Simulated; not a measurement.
# Geometry relaxation of Sc₂Ge (part 1 of 2)

Sc₂Ge (Pn-3m, 6 atoms in the cell), computed with DFT PBE, scalar-relativistic, plane waves, PAW, no spin polarisation.

The structure was made by swapping elements on the sites of another compound; it need not be a known phase. It belongs to a series of runs on one base structure; here: cuprite type (Pn-3m, No. 224). Figures and captions count atoms from 1; the log counts them from 0 in places.

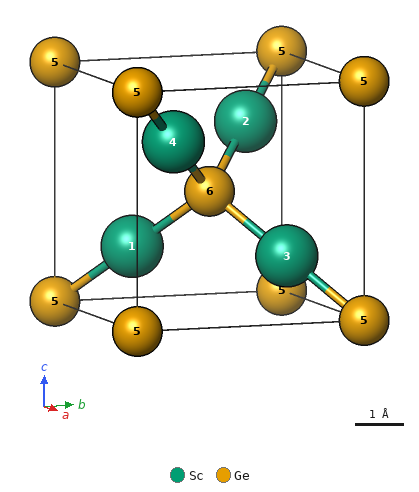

The starting structure (ball-and-stick view of the cell of the calculation, seen slightly off an axis; atoms are numbered from 1 in the order of the input).

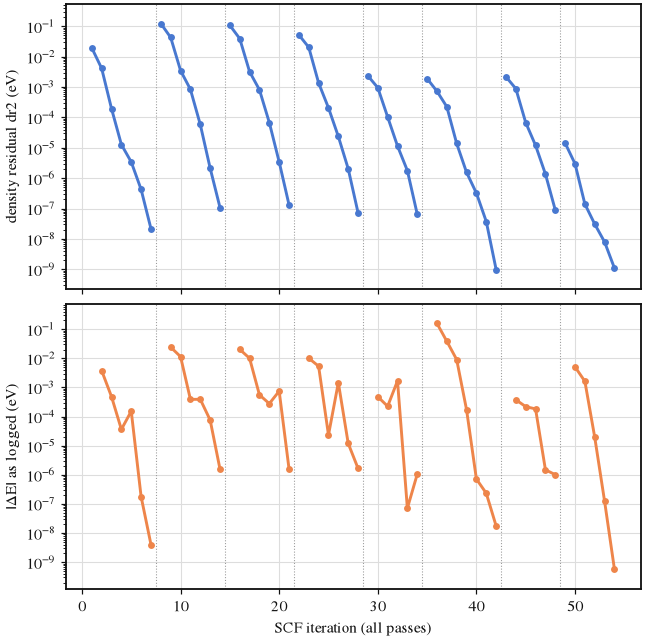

Convergence of the self-consistent field: density residual dr2 and size of the energy change against the SCF iteration. The dotted lines part the SCF passes of the relaxation: geometry steps, rejected trials and re-solves on a re-selected basis. The 8 passes take 6 to 8 iterations each, 54 in all.

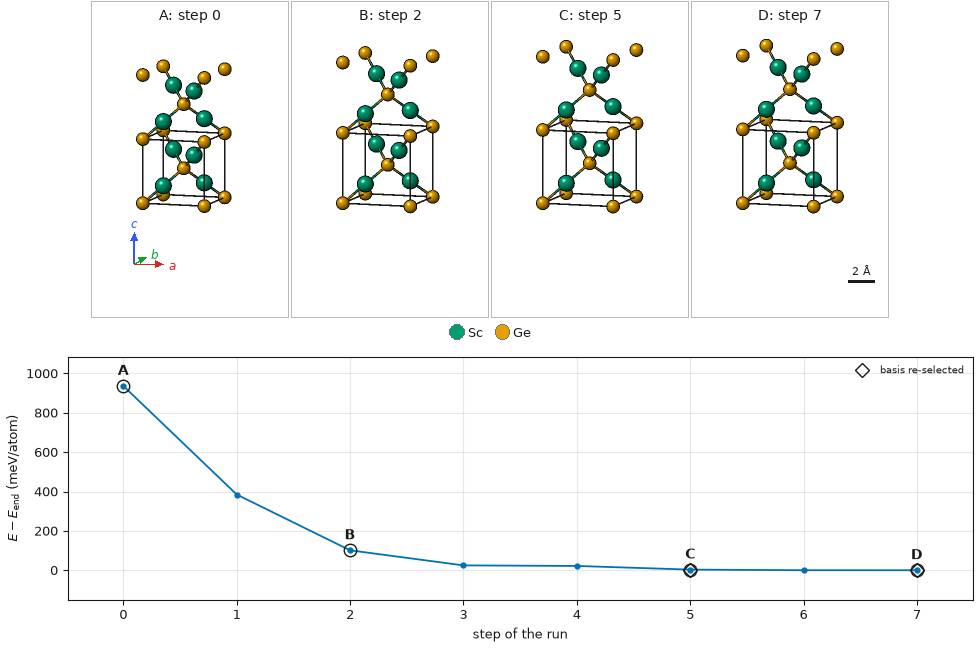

Frames of the relaxation (ball-and-stick view of the cell of the calculation, repeated 1 × 1 × 2, seen slightly off an axis) above the curves, on which the letters mark them (the first geometry is step 0 here and step 1 in the log).

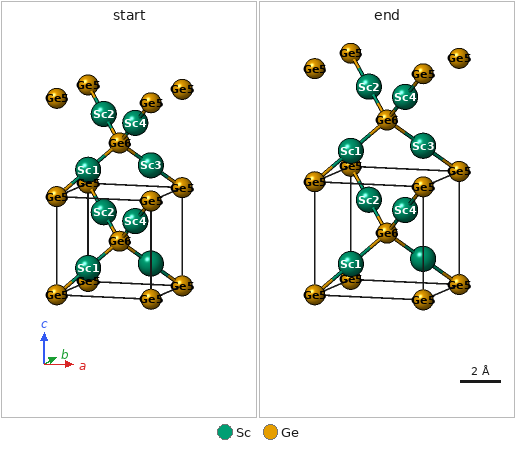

Before (left) and after (right) the relaxation, at one scale (ball-and-stick view of the cell of the calculation, repeated 1 × 1 × 2, seen slightly off an axis). The atoms keep their places relative to the cell (all moves are under 0.005 Å). The volume changes by +52.5 %, with a = b = c 5.031 → 5.791 Å (+15.1 %). Among the contacts that change: Sc1–Ge5 2.178 → 2.508 Å. The space group stays Pn-3m (No. 224). After 5 geometry steps the energy has fallen by 936 meV per atom. All forces vanish by symmetry, so only the cell relaxes. Pressure: 36.98 GPa at the start and 0.28 GPa at the end. 1 further SCF at an unchanged geometry re-selected the plane-wave basis for the new cell. The energy change given includes the shifts at the re-selections in mid-walk, which come without any move. A last SCF at the same geometry on a re-selected plane-wave basis shifts the energy by −0.1 meV per atom. (Atoms are counted from 1 in the order of the input.)

The input and output of the run follow.

Input file:
```yaml
crystal:
  lattice:
    - [5.0308057297, 0.0, 0.0]
    - [0.0, 5.0308057297, 0.0]
    - [0.0, 0.0, 5.0308057297]
  atoms:
    - { symbol: Sc, position: [0.25, 0.25, 0.25] }
    - { symbol: Sc, position: [0.25, 0.75, 0.75] }
    - { symbol: Sc, position: [0.75, 0.75, 0.25] }
    - { symbol: Sc, position: [0.75, 0.25, 0.75] }
    - { symbol: Ge, position: [0.0, 0.0, 0.0] }
    - { symbol: Ge, position: [0.5, 0.5, 0.5] }
basis:
  ecutwfc: 420
kpoints:
  mp_grid: { grid: [4, 4, 4] }
hamiltonian:
  xc: pbe
scf:
  occupations: { method: gaussian, width: 0.1 }
  lower_state_search: "off"
output:
  forces: true
  stress: true
  eigenvalues: true
relax:
  adjacent_minimum: "off"
  f_tol: 0.04
  max_steps: 70
  cell: { stress_tol: 0.4 }
```

Command:
```bash
dft run input.yaml --threads 1 --pin off --max-ram 2560MiB --backend cpu --events-out ev --progress --plain --runs-dir out
```

The program's output:
```
Engine: dft, aarch64-unknown-linux-gnu
Pseudopotentials: kind: paw
Pseudopotential: Sc, paw, valence charge 11, recommended cutoff 420 eV (normal), Sc.paw
Pseudopotential: Ge, paw, valence charge 14, recommended cutoff 420 eV (normal), Ge.paw
Functional definition: PBE
  parameter kappa = 0.804
  parameter beta = 0.06672455060314922
  exchange = pbe_x(kappa = kappa, mu = beta*pi^2/3)
  correlation = pbe_c(beta = beta)
Crystal: 6 atoms, lattice volume = 127.325 Å³
Basis set: ecut = 420 eV, 2517 PW (Γ), exchange–correlation on 72×72×72 points (8 copies of the dense FFT grid, shifted against one another)
Bands: 44, of which v1, the nominal top of the filled ones, is band 36 counted from 1 (35 counted from 0)
Symmetry: 48 space group operations
Space group: Pn-3m (ITA 224), of the structure as read, at distance tolerance 5.0e-5 Å
k-points: 10 of 64
Non-local potential: Sc, projectors of the file, l = 0: 3, l = 1: 2, l = 2: 3, l = 3: 1
Non-local potential: Ge, projectors of the file, l = 0: 2, l = 1: 2, l = 2: 3, l = 3: 1
PAW form: soft (Blöchl's): semilocal exchange-correlation on the pseudo side does not see the compensation charge
PAW one-centre angular grid: Sc, 590 points (default); XC on 64 Gauss nodes
PAW one-centre angular grid: Ge, 590 points (default); XC on 64 Gauss nodes
Initial density: superposition of atomic densities (neutral atoms: chi_scale 0, normalization atom), corrected by the library's trained network
Initial wavefunctions: pseudopotential atomic-orbital guess
Functional: x = pbe(κ = 0.804, μ = 0.2195149727645171), c = pbe(β = 0.06672455060314922)
SCF iter   1: F=—  HF=-17124.705861 eV  |F-HF|=—  |Δ(HF+E_count)|=         —  Δρ=4.95e-3  dr2=1.95e-2  ethr=1.77e-3  ⟨swp⟩=5.6  Hψ=1766  notcnv=0
preconditioner: auto → Kerker (q_TF=auto, 2.481 Å⁻¹)  [metal: Δε(μ)=0.078 eV  Ē_g=4.402 eV  σ=0.100 eV  W_gap=0.42  n_scr=26 (ndim 8)  ℏωp=14.7 eV  f_vac=0.000  D(μ)=7.52/eV (n_scr^D=80)]
SCF iter   2: F=—  HF=-17124.702076 eV  |F-HF|=—  |Δ(HF+E_count)|=   3.78e-3  Δρ=2.35e-3  dr2=4.13e-3  ethr=2.71e-5  ⟨swp⟩=2.0  Hψ=577  notcnv=0
SCF iter   3: F=—  HF=-17124.701594 eV  |F-HF|=—  |Δ(HF+E_count)|=   4.82e-4  Δρ=4.79e-4  dr2=1.95e-4  ethr=5.74e-6  ⟨swp⟩=2.0  Hψ=497  notcnv=0
SCF iter   4: F=—  HF=-17124.701631 eV  |F-HF|=—  |Δ(HF+E_count)|=   3.63e-5  Δρ=1.30e-4  dr2=1.28e-5  ethr=2.71e-7  ⟨swp⟩=2.0  Hψ=621  notcnv=0
SCF iter   5: F=—  HF=-17124.701478 eV  |F-HF|=—  |Δ(HF+E_count)|=   1.53e-4  Δρ=5.48e-5  dr2=3.42e-6  ethr=1.78e-8  ⟨swp⟩=2.0  Hψ=620  notcnv=0
SCF iter   6: F=—  HF=-17124.701478 eV  |F-HF|=—  |Δ(HF+E_count)|=   1.78e-7  Δρ=1.81e-5  dr2=4.27e-7  ethr=4.74e-9  ⟨swp⟩=2.4  Hψ=680  notcnv=0  defer=1
SCF iter   7: F=-17124.701478 eV  HF=-17124.701478 eV  |F-HF|=7.89e-10  |Δ(HF+E_count)|=   4.05e-9  Δρ=3.70e-6  dr2=2.17e-8  ethr=1.39e-10  ⟨swp⟩=8.2  Hψ=1565  notcnv=0
SCF 1 converged in 7 iterations: F = -17124.701478 eV  dr2 = 2.17e-8
  greatest PAW one-centre occupation: 0.999 electrons in one spin orbital (limit 2), on the Ge atom at site 5 (counted from 0), in its partial waves of l = 2
relax step   1: F+E_penalty+E_count = -17124.70147817 eV  Δ(F+E_penalty+E_count) = +0.000e0 eV  max|allowed force component| = 3.855e-19 eV/Å  Δτ_max = 0.0000 Å  P = +36.978 GPa  Ω = 127.325 Å³  (7 SCF iters, dr2 threshold 1.00e-7 eV, accepted)
Crystal: 6 atoms, lattice volume = 146.868 Å³
Basis set: ecut = 420 eV, 2897 PW (Γ), exchange–correlation on 72×72×72 points (8 copies of the dense FFT grid, shifted against one another)
Initial density: handed on by an earlier stage of this run
Initial wavefunctions: those handed on with the density
iter 1 solved again at ethr=1.78e-4 eV; its pass at ethr=3.10e-3 eV (dr2=1.28e-1 eV) is discarded
SCF iter   1: F=—  HF=-17128.046396 eV  |F-HF|=—  |Δ(HF+E_count)|=         —  Δρ=7.90e-3  dr2=1.24e-1  ethr=1.78e-4  ⟨swp⟩=1.0  Hψ=2187  notcnv=0
preconditioner: auto → Kerker (q_TF=auto, 2.423 Å⁻¹)  [metal: Δε(μ)=0.051 eV  Ē_g=4.160 eV  σ=0.100 eV  W_gap=0.28  n_scr=32 (ndim 8)  ℏωp=13.7 eV  f_vac=0.000  D(μ)=9.88/eV (n_scr^D=92)]
SCF iter   2: F=—  HF=-17128.022331 eV  |F-HF|=—  |Δ(HF+E_count)|=   2.41e-2  Δρ=4.21e-3  dr2=4.30e-2  ethr=1.73e-4  ⟨swp⟩=2.0  Hψ=547  notcnv=0
SCF iter   3: F=—  HF=-17128.010929 eV  |F-HF|=—  |Δ(HF+E_count)|=   1.14e-2  Δρ=1.18e-3  dr2=3.51e-3  ethr=5.98e-5  ⟨swp⟩=2.5  Hψ=604  notcnv=0
SCF iter   4: F=—  HF=-17128.010540 eV  |F-HF|=—  |Δ(HF+E_count)|=   3.89e-4  Δρ=7.35e-4  dr2=8.41e-4  ethr=4.87e-6  ⟨swp⟩=2.0  Hψ=641  notcnv=0
SCF iter   5: F=—  HF=-17128.010149 eV  |F-HF|=—  |Δ(HF+E_count)|=   3.91e-4  Δρ=2.21e-4  dr2=5.87e-5  ethr=1.17e-6  ⟨swp⟩=2.0  Hψ=629  notcnv=0
SCF iter   6: F=—  HF=-17128.010073 eV  |F-HF|=—  |Δ(HF+E_count)|=   7.61e-5  Δρ=4.34e-5  dr2=2.15e-6  ethr=8.16e-8  ⟨swp⟩=2.0  Hψ=642  notcnv=0
SCF iter   7: F=-17128.010074 eV  HF=-17128.010074 eV  |F-HF|=1.23e-8  |Δ(HF+E_count)|=   1.57e-6  Δρ=9.03e-6  dr2=1.08e-7  ethr=8.33e-10  ⟨swp⟩=6.5  Hψ=1692  notcnv=0
SCF 2 converged in 7 iterations: F = -17128.010074 eV  dr2 = 1.08e-7
  greatest PAW one-centre occupation: 0.998 electrons in one spin orbital (limit 2), on the Ge atom at site 5 (counted from 0), in its partial waves of l = 2
relax step   2: F+E_penalty+E_count = -17128.01007433 eV  Δ(F+E_penalty+E_count) = -3.309e0 eV  max|allowed force component| = 7.035e-18 eV/Å  Δτ_max = 0.0000 Å  P = +18.984 GPa  Ω = 146.868 Å³  energy of the carried Pulay correction = -3.806e-3 eV  (7 SCF iters, dr2 threshold 6.00e-7 eV, accepted)
Crystal: 6 atoms, lattice volume = 168.316 Å³
Basis set: ecut = 420 eV, 3287 PW (Γ), exchange–correlation on 72×72×72 points (8 copies of the dense FFT grid, shifted against one another)
iter 1 solved again at ethr=1.54e-4 eV; its pass at ethr=3.10e-3 eV (dr2=1.11e-1 eV) is discarded
SCF iter   1: F=—  HF=-17129.741222 eV  |F-HF|=—  |Δ(HF+E_count)|=         —  Δρ=6.52e-3  dr2=1.08e-1  ethr=1.54e-4  ⟨swp⟩=1.0  Hψ=2242  notcnv=0
preconditioner: auto → Kerker (q_TF=auto, 2.368 Å⁻¹)  [metal: Δε(μ)=0.055 eV  Ē_g=3.882 eV  σ=0.100 eV  W_gap=0.30  n_scr=32 (ndim 8)  ℏωp=12.8 eV  f_vac=0.000  D(μ)=11.38/eV (n_scr^D=122)]
SCF iter   2: F=—  HF=-17129.720883 eV  |F-HF|=—  |Δ(HF+E_count)|=   2.03e-2  Δρ=3.53e-3  dr2=3.95e-2  ethr=1.49e-4  ⟨swp⟩=2.0  Hψ=544  notcnv=0
SCF iter   3: F=—  HF=-17129.710863 eV  |F-HF|=—  |Δ(HF+E_count)|=   1.00e-2  Δρ=1.05e-3  dr2=3.21e-3  ethr=5.48e-5  ⟨swp⟩=2.7  Hψ=634  notcnv=0
SCF iter   4: F=—  HF=-17129.710308 eV  |F-HF|=—  |Δ(HF+E_count)|=   5.56e-4  Δρ=6.59e-4  dr2=8.15e-4  ethr=4.46e-6  ⟨swp⟩=2.0  Hψ=639  notcnv=0
SCF iter   5: F=—  HF=-17129.710030 eV  |F-HF|=—  |Δ(HF+E_count)|=   2.78e-4  Δρ=2.31e-4  dr2=6.80e-5  ethr=1.13e-6  ⟨swp⟩=2.0  Hψ=630  notcnv=0
SCF iter   6: F=—  HF=-17129.710777 eV  |F-HF|=—  |Δ(HF+E_count)|=   7.47e-4  Δρ=4.80e-5  dr2=3.44e-6  ethr=9.44e-8  ⟨swp⟩=2.1  Hψ=687  notcnv=0
SCF iter   7: F=-17129.710778 eV  HF=-17129.710778 eV  |F-HF|=5.11e-9  |Δ(HF+E_count)|=   1.60e-6  Δρ=9.18e-6  dr2=1.33e-7  ethr=8.33e-10  ⟨swp⟩=8.1  Hψ=1889  notcnv=0
SCF 3 converged in 7 iterations: F = -17129.710778 eV  dr2 = 1.33e-7
relax step   3: F+E_penalty+E_count = -17129.71077835 eV  Δ(F+E_penalty+E_count) = -1.701e0 eV  max|allowed force component| = 1.518e-18 eV/Å  Δτ_max = 0.0000 Å  P = +7.468 GPa  Ω = 168.316 Å³  energy of the carried Pulay correction = -7.409e-3 eV  (7 SCF iters, dr2 threshold 6.00e-7 eV, accepted)
Crystal: 6 atoms, lattice volume = 185.871 Å³
Basis set: ecut = 420 eV, 3695 PW (Γ), exchange–correlation on 72×72×72 points (8 copies of the dense FFT grid, shifted against one another)
iter 1 solved again at ethr=7.33e-5 eV; its pass at ethr=3.10e-3 eV (dr2=5.28e-2 eV) is discarded
SCF iter   1: F=—  HF=-17130.184385 eV  |F-HF|=—  |Δ(HF+E_count)|=         —  Δρ=4.13e-3  dr2=5.23e-2  ethr=7.33e-5  ⟨swp⟩=1.1  Hψ=2241  notcnv=0
preconditioner: auto → Kerker (q_TF=auto, 2.329 Å⁻¹)  [metal: Δε(μ)=0.045 eV  Ē_g=3.674 eV  σ=0.100 eV  W_gap=0.25  n_scr=32 (ndim 8)  ℏωp=12.2 eV  f_vac=0.000  D(μ)=12.17/eV (n_scr^D=122)]
SCF iter   2: F=—  HF=-17130.174282 eV  |F-HF|=—  |Δ(HF+E_count)|=   1.01e-2  Δρ=2.36e-3  dr2=2.04e-2  ethr=7.26e-5  ⟨swp⟩=1.9  Hψ=457  notcnv=0
SCF iter   3: F=—  HF=-17130.168931 eV  |F-HF|=—  |Δ(HF+E_count)|=   5.35e-3  Δρ=5.70e-4  dr2=1.37e-3  ethr=2.83e-5  ⟨swp⟩=2.0  Hψ=500  notcnv=0
SCF iter   4: F=—  HF=-17130.168907 eV  |F-HF|=—  |Δ(HF+E_count)|=   2.33e-5  Δρ=3.65e-4  dr2=2.07e-4  ethr=1.90e-6  ⟨swp⟩=2.0  Hψ=643  notcnv=0
SCF iter   5: F=—  HF=-17130.170367 eV  |F-HF|=—  |Δ(HF+E_count)|=   1.46e-3  Δρ=1.19e-4  dr2=2.37e-5  ethr=2.88e-7  ⟨swp⟩=2.0  Hψ=635  notcnv=0
SCF iter   6: F=—  HF=-17130.170379 eV  |F-HF|=—  |Δ(HF+E_count)|=   1.20e-5  Δρ=3.45e-5  dr2=2.05e-6  ethr=3.29e-8  ⟨swp⟩=2.0  Hψ=643  notcnv=0
SCF iter   7: F=-17130.170381 eV  HF=-17130.170381 eV  |F-HF|=3.74e-8  |Δ(HF+E_count)|=   1.66e-6  Δρ=6.31e-6  dr2=7.26e-8  ethr=8.33e-10  ⟨swp⟩=7.7  Hψ=1852  notcnv=0
SCF 4 converged in 7 iterations: F = -17130.170381 eV  dr2 = 7.26e-8
  greatest PAW one-centre occupation: 0.998 electrons in one spin orbital (limit 2), on the Sc atom at site 3 (counted from 0), in its partial waves of l = 0
relax step   4: F+E_penalty+E_count = -17130.17038101 eV  Δ(F+E_penalty+E_count) = -4.596e-1 eV  max|allowed force component| = 3.180e-18 eV/Å  Δτ_max = 0.0000 Å  P = +1.296 GPa  Ω = 185.871 Å³  energy of the carried Pulay correction = -9.998e-3 eV  (7 SCF iters, dr2 threshold 6.00e-7 eV, accepted)
Crystal: 6 atoms, lattice volume = 190.028 Å³
Basis set: ecut = 420 eV, 3743 PW (Γ), exchange–correlation on 72×72×72 points (8 copies of the dense FFT grid, shifted against one another)
iter 1 solved again at ethr=3.42e-6 eV; its pass at ethr=3.10e-3 eV (dr2=2.46e-3 eV) is discarded
SCF iter   1: F=—  HF=-17130.186491 eV  |F-HF|=—  |Δ(HF+E_count)|=         —  Δρ=8.48e-4  dr2=2.34e-3  ethr=3.42e-6  ⟨swp⟩=2.0  Hψ=2436  notcnv=0
preconditioner: auto → Kerker (q_TF=auto, 2.321 Å⁻¹)  [metal: Δε(μ)=0.045 eV  Ē_g=3.630 eV  σ=0.100 eV  W_gap=0.25  n_scr=32 (ndim 8)  ℏωp=12.0 eV  f_vac=0.000  D(μ)=11.94/eV (n_scr^D=122)]
SCF iter   2: F=—  HF=-17130.186009 eV  |F-HF|=—  |Δ(HF+E_count)|=   4.82e-4  Δρ=5.22e-4  dr2=9.57e-4  ethr=3.25e-6  ⟨swp⟩=1.7  Hψ=451  notcnv=0
SCF iter   3: F=—  HF=-17130.185784 eV  |F-HF|=—  |Δ(HF+E_count)|=   2.25e-4  Δρ=1.68e-4  dr2=1.04e-4  ethr=1.33e-6  ⟨swp⟩=2.0  Hψ=644  notcnv=0
SCF iter   4: F=—  HF=-17130.187465 eV  |F-HF|=—  |Δ(HF+E_count)|=   1.68e-3  Δρ=6.41e-5  dr2=1.15e-5  ethr=1.45e-7  ⟨swp⟩=2.0  Hψ=635  notcnv=0
SCF iter   5: F=—  HF=-17130.187465 eV  |F-HF|=—  |Δ(HF+E_count)|=   7.13e-8  Δρ=3.23e-5  dr2=1.78e-6  ethr=1.59e-8  ⟨swp⟩=2.0  Hψ=648  notcnv=0
SCF iter   6: F=-17130.187466 eV  HF=-17130.187466 eV  |F-HF|=3.41e-8  |Δ(HF+E_count)|=   1.05e-6  Δρ=5.96e-6  dr2=6.56e-8  ethr=8.33e-10  ⟨swp⟩=7.0  Hψ=1752  notcnv=0
SCF 5 converged in 6 iterations: F = -17130.187466 eV  dr2 = 6.56e-8
relax step   5: F+E_penalty+E_count = -17130.18746646 eV  Δ(F+E_penalty+E_count) = -1.709e-2 eV  max|allowed force component| = 2.313e-18 eV/Å  Δτ_max = 0.0000 Å  P = +0.077 GPa  Ω = 190.028 Å³  energy of the carried Pulay correction = -1.057e-2 eV  (6 SCF iters, dr2 threshold 6.00e-7 eV, accepted)
Basis set: ecut = 420 eV, 3743 PW (Γ), exchange–correlation on 80×80×80 points (8 copies of the dense FFT grid, shifted against one another)
Initial wavefunctions: pseudopotential atomic-orbital guess (no wavefunctions were taken with the density)
iter 1 solved again at ethr=5.27e-6 eV; its pass at ethr=3.10e-3 eV (dr2=3.79e-3 eV) is discarded
```

Time and hardware: the PBE cell relaxation behind this (6 atoms in its input) took 38 s of wall time on one thread of Arm Neoverse V2, with a peak memory of 0.44 GiB. The host was shared with other jobs. The program was a development build.
